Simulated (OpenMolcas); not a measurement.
## Single-point calculation of C2H2F2

The run: single-point calculation of C2H2F2, SMILES C=C(F)F. Method and program: HF/STO-3G, RHF (OpenMolcas 26.06).

The geometry comes from this level: PBE0-D4/def2-TZVP.

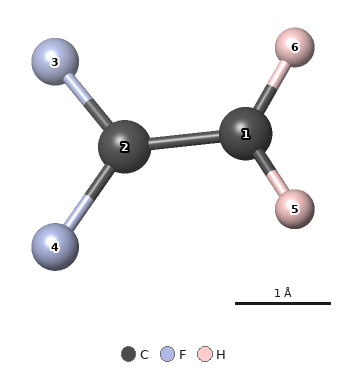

*The structure (ball-and-stick view, seen at a tilt; atoms are numbered from 1 in the order of the input).*

Bond lengths as drawn: C–C 1.31 Å, C–F 1.31 Å and C–H 1.08 Å.

The input
```
>>> EXPORT MOLCAS_PRINT=2

&GATEWAY
 COORD
 6
 bohr
 C     -0.21901926     0.89006100    -1.02876690
 C      0.19842124    -0.74568593     0.79387394
 F     -0.85963641    -0.68710442     3.03792372
 F      1.73703625    -2.68737952     0.64817606
 H      0.74493004     0.68143524    -2.81266836
 H     -1.52236337     2.42792012    -0.72603278
 BASIS=STO-3G
 GROUP=NoSym
 RICD

&SEWARD

&SCF
 PRORBITALS=1 1
```

Machine: 1 thread of Intel Xeon (Sapphire Rapids), 16 GiB of memory available, shared host.

Command:
```bash
export MOLCAS_MEM=1860
pymolcas step1.input > step1.log
```

Log
```
--- Start Module: gateway ---

                                              &GATEWAY

                       available to each process: 1.9 GB of memory, 1 thread

++    Symmetry information:
      ---------------------

                    Character Table for C1

                             E
                    a        1  x, y, xy, Rz, z, xz, Ry, yz, Rx, I
--

++    Basis set information:
      ----------------------

      Basis set label: C.STO-3G.........

      Electronic valence basis set:
      ------------------
      Associated Effective Charge   6.000000 au
      Associated Actual Charge      6.000000 au
      Nuclear Model: Point charge

      Shell  nPrim  nBasis  Cartesian Spherical Contaminant
         s       6       2        X
         p       3       1        X

      Basis set label: F.STO-3G.........

      Electronic valence basis set:
      ------------------
      Associated Effective Charge   9.000000 au
      Associated Actual Charge      9.000000 au
      Nuclear Model: Point charge

      Shell  nPrim  nBasis  Cartesian Spherical Contaminant
         s       6       2        X
         p       3       1        X

      Basis set label: H.STO-3G.........

      Electronic valence basis set:
      ------------------
      Associated Effective Charge   1.000000 au
      Associated Actual Charge      1.000000 au
      Nuclear Model: Point charge

      Shell  nPrim  nBasis  Cartesian Spherical Contaminant
         s       3       1        X
--

++    Molecular structure info:
      -------------------------

                    ************************************************
                    **** Cartesian Coordinates / bohr, angstrom ****
                    ************************************************

     Center  Label                x              y              z                     x              y              z
        1      C1              -0.219019       0.890061      -1.028767             -0.115900       0.471000      -0.544400
        2      C2               0.198421      -0.745686       0.793874              0.105000      -0.394600       0.420100
        3      F3              -0.859636      -0.687104       3.037924             -0.454900      -0.363600       1.607600
        4      F4               1.737036      -2.687380       0.648176              0.919200      -1.422100       0.343000
        5      H5               0.744930       0.681435      -2.812668              0.394200       0.360600      -1.488400
        6      H6              -1.522363       2.427920      -0.726033             -0.805600       1.284800      -0.384200

                    ***************************************
                    *    InterNuclear Distances / bohr    *
                    ***************************************

               1 C1            2 C2            3 F3            4 F4            5 H5            6 H6
    1 C1       0.000000
    2 C2       2.484340        0.000000
    3 F3       4.408607        2.481668        0.000000
    4 F4       4.408670        2.481680        4.056440        0.000000
    5 H5       2.038388        3.916950        6.219080        4.930581        0.000000
    6 H6       2.038471        3.917013        4.930512        6.219198        3.541875        0.000000

                    *******************************************
                    *    InterNuclear Distances / angstrom    *
                    *******************************************

               1 C1            2 C2            3 F3            4 F4            5 H5            6 H6
    1 C1       0.000000
    2 C2       1.314656        0.000000
    3 F3       2.332934        1.313242        0.000000
    4 F4       2.332968        1.313249        2.146575        0.000000
    5 H5       1.078669        2.072760        3.290996        2.609151        0.000000
    6 H6       1.078712        2.072794        2.609115        3.291058        1.874279        0.000000

                    **************************************
                    *    Valence Bond Angles / degree    *
                    **************************************
                          Atom centers                 Phi
                      2 C2       1 C1       5 H5       119.68
                      2 C2       1 C1       6 H6       119.68
                      5 H5       1 C1       6 H6       120.63
                      1 C1       2 C2       3 F3       125.19
                      1 C1       2 C2       4 F4       125.19
                      3 F3       2 C2       4 F4       109.63

           ***************************************************************
           *              Valence Dihedral Angles / degree               *
           ***************************************************************
                    Atom centers                       Phi1     Phi2     Theta
           3 F3       2 C2       1 C1       5 H5        125.19   119.68  -180.00
           3 F3       2 C2       1 C1       6 H6        125.19   119.68    -0.00
           4 F4       2 C2       1 C1       5 H5        125.19   119.68     0.00
           4 F4       2 C2       1 C1       6 H6        125.19   119.68   180.00
--

            Nuclear Potential Energy            118.25319178 au

--- Stop Module: gateway /rc=_RC_ALL_IS_WELL_ ---

--- Start Module: seward ---

                                              &SEWARD

                       available to each process: 1.9 GB of memory, 1 thread

               SEWARD will generate:
                  Multipole Moment integrals up to order  2
                  Kinetic Energy integrals
                  Nuclear Attraction integrals (point charge)
                  One-Electron Hamiltonian integrals
                  Velocity integrals
                  Orbital angular momentum around (  0.2443  -0.9255   0.9943 )
                  Velocity quadrupole around (  0.2443  -0.9255   0.9943 )
                  RI decomposed two-electron repulsion integrals stored Cholesky style
                   - acCD auxiliary basis
                   - CD Threshold:   1.00E-04

                   Integrals are discarded if absolute value <: 1.00E-14
                   Integral cutoff threshold is set to       <: 1.00E-16

            Nuclear Potential Energy            118.25319178 au

      Basis set specifications :
      Symmetry species         a
      Basis functions           22

--- Stop Module: seward /rc=_RC_ALL_IS_WELL_ ---

--- Start Module: scf ---

                                                &SCF

                       available to each process: 1.9 GB of memory, 1 thread

++    Input section:
      --------------

      Header of the integral files:

      Cartesian coordinates in angstrom:
      -----------------------------------------------------
      No.  Label        X            Y            Z
      -----------------------------------------------------
       1   C1        -0.11590000   0.47100000  -0.54440000
       2   C2         0.10500000  -0.39460000   0.42010000
       3   F3        -0.45490000  -0.36360000   1.60760000
       4   F4         0.91920000  -1.42210000   0.34300000
       5   H5         0.39420000   0.36060000  -1.48840000
       6   H6        -0.80560000   1.28480000  -0.38420000
      -----------------------------------------------------
      Nuclear repulsion energy =  118.25319178
--

++    Orbital specifications:
      -----------------------

      Symmetry species               1
                                     a
      Frozen orbitals                0
      Occupied orbitals             16
      Secondary orbitals             6
      Deleted orbitals               0
      Total number of orbitals      22
      Number of basis functions     22
--

      Molecular charge                           0.000

++    Optimization specifications:
      ----------------------------

      SCF Algorithm: LK-RI/DF
      LK screening threshold:                     4.50E-02
      Local-Exchange (LK) algorithm.
       - the density matrix is decomposed
      The actual AO density is used
      Number of density matrices in core                 5
      Maximum number of NDDO SCF iterations            400
      Maximum number of HF SCF iterations              400
      Threshold for SCF energy change             1.00E-09
      Threshold for density matrix                1.00E-04
      Threshold for Fock matrix                   1.50E-04
      Threshold for linear dependence             1.00E-09
      Threshold at which DIIS is turned on        1.50E-01
      Maximum depth in the DIIS procedure                5
      Maximum depth in the BFGS Hessian update          30
      Threshold at which QNR/C2DIIS is turned on  7.50E-02
      Threshold for Norm(delta) (QNR/C2DIIS)      1.00E-03
      All orbitals punched on: SCFORB
--

      Input vectors read from INPORB
      Orbital file label: *Guess orbitals

++ Convergence information
                                   SCF        iterations: Energy and convergence statistics

Iter     Tot. SCF        One-elec.       Two-elec.     Energy      Max Dij or  Max Fij      DNorm      TNorm      AccCon     Time
         Energy          Energy          Energy        Change      Delta Norm                                                in Sec.
   1  -271.740476894  -614.363049008   224.369380334   0.00E+00    2.96E-01*   1.85E-01*    7.98E+00   6.75E+01   None         0.
   2  -271.974930316  -613.956133593   223.728011498  -2.34E-01*   9.95E-02*   4.49E-02*    8.21E+00   6.75E+01   EDIIS        0.
   3  -271.986013347  -613.873348996   223.634143869  -1.11E-02*   1.70E-02*   1.16E-02*    8.19E+00   6.75E+01   c2DIIS       0.
   4  -271.987047625  -613.885289013   223.645049609  -1.03E-03*   7.38E-03*   5.02E-03*    8.20E+00   6.75E+01   QNRc2DIIS    0.
   5  -271.987196485  -613.871607366   223.631219102  -1.49E-04*   5.37E-03*   1.42E-03*    8.20E+00   6.75E+01   QNRc2DIIS    0.
   6  -271.987228032  -613.873480919   223.633061108  -3.15E-05*   4.37E-04    3.48E-04*    8.21E+00   6.75E+01   QNRc2DIIS    0.
   7  -271.987228698  -613.873195557   223.632775080  -6.66E-07*   1.85E-04    6.99E-05     8.21E+00   6.75E+01   QNRc2DIIS    0.
   8  -271.987228750  -613.873693588   223.633273058  -5.25E-08*   4.72E-05    1.61E-05     8.21E+00   6.75E+01   QNRc2DIIS    0.
   9  -271.987228754  -613.873807615   223.633387082  -3.40E-09*   1.47E-05    4.98E-06     8.21E+00   6.75E+01   QNRc2DIIS    0.
  10  -271.987228754  -613.873832500   223.633411967  -3.44E-10    1.83E-06    7.58E-07     8.21E+00   6.75E+01   QNRc2DIIS    0.

       Convergence after  10 Iterations
--

 *****************************************************************************************************************************
 *                                             SCF/KS-DFT Program, Final results                                             *
 *                                                       Final Results                                                       *
 *****************************************************************************************************************************

::    Total SCF energy                               -271.9872287539
      One-electron energy                            -613.8738325003
      Two-electron energy                             223.6334119670
      Nuclear repulsion energy                        118.2531917795
      Kinetic energy (interpolated)                   269.0733136560
      Virial theorem                                    1.0108294467
      Total spin, S(S+1)                                0.0000000000
      Total spin, S                                     0.0000000000
      Max non-diagonal density matrix element           0.0000025200
      Max non-diagonal Fock matrix element              0.0000005091

      All orbitals with orbital energies smaller than  E(LUMO)+0.5 are printed

++    Molecular orbitals:
      -------------------

      Title: SCF orbitals

      Molecular orbitals for symmetry species 1: a

          Orbital            1         2         3         4         5         6         7         8         9        10
          Energy          -25.9954  -25.9952  -11.2033  -11.0158   -1.5946   -1.5217   -0.9943   -0.7506   -0.6583   -0.6413
          Occ. No.          2.0000    2.0000    2.0000    2.0000    2.0000    2.0000    2.0000    2.0000    2.0000    2.0000

          Orbital           11        12        13        14        15        16        17        18        19        20
          Energy           -0.6275   -0.5268   -0.5112   -0.4878   -0.4798   -0.3000    0.3231    0.5670    0.6305    0.7013
          Occ. No.          2.0000    2.0000    2.0000    2.0000    2.0000    2.0000    0.0000    0.0000    0.0000    0.0000

--

++    Molecular charges:
      ------------------

      Mulliken charges per centre and basis function type
      ---------------------------------------------------

                C1      C2      F3      F4      H5      H6
      1s       1.9927  1.9936  1.9989  1.9989  0.9183  0.9183
      2s       1.1282  1.0682  1.9352  1.9352  0.0000  0.0000
      2px      1.0858  0.8829  1.8234  1.6952  0.0000  0.0000
      2pz      0.9828  0.8453  1.4354  1.9506  0.0000  0.0000
      2py      1.0187  0.8919  1.9437  1.5567  0.0000  0.0000
      Total    6.2082  5.6820  9.1366  9.1366  0.9183  0.9183

      N-E     -0.2082  0.3180 -0.1366 -0.1366  0.0817  0.0817

      Total electronic charge=   32.000000

      Total            charge=   -0.000000
--

++    Molecular properties:
      ---------------------

      Charge (e):
                      =   -0.0000
      Dipole Moment (debye):
      Origin of the operator (angstrom)=    0.1293   -0.4898    0.5261
                   X= -1.0747E-01               Y=  4.2094E-01               Z= -4.6910E-01           Total=  6.3937E-01
      Quadrupole Moment (debye*angstrom):
      Origin of the operator (angstrom)=    0.1293   -0.4898    0.5261
                  XX= -1.9698E+01              XY=  2.0888E-01              XZ=  2.7394E-01              YY= -1.9544E+01
                  YZ= -2.4773E-01              ZZ= -1.9606E+01
      In traceless form (debye*angstrom)
                  XX= -1.2302E-01              XY=  3.1332E-01              XZ=  4.1090E-01              YY=  1.0820E-01
                  YZ= -3.7159E-01              ZZ=  1.4819E-02
--

--- Stop Module: scf /rc=_RC_ALL_IS_WELL_ ---

.##################.
.# Happy landing! #.
.##################.

    Timing: Wall=1.42 User=1.22 System=0.16
```

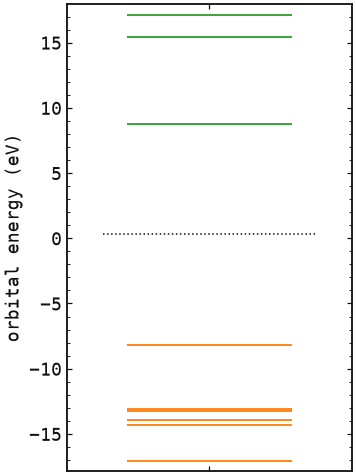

*Orbital energies near the frontier; the dotted line parts filled from empty levels, and levels within 0.02 eV of each other stand side by side.*

Highest filled −8.16 eV, lowest empty 8.79 eV, 16.95 eV apart.

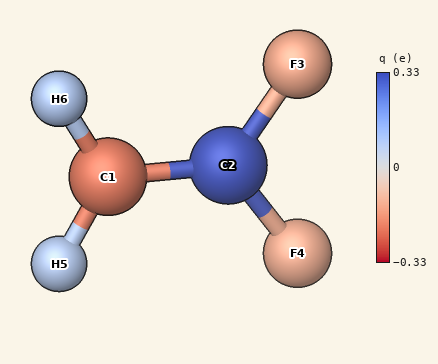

*Mulliken charges, as the colour of each atom (ball-and-stick view, seen at an oblique angle; atoms are numbered from 1 in the order of the input).*

By element: C −0.21 to +0.32, F −0.14 and H +0.08 e.

Summary

| quantity | value |
| --- | --- |
| outcome | converged |
| total energy | −271.987229 hartree |
| basis functions | 22 |
| HOMO | −8.16 eV |
| LUMO | 8.79 eV |
| dipole moment | 0.64 debye |
| wall time | 1.6 s |
| peak memory | 0.08 GiB |
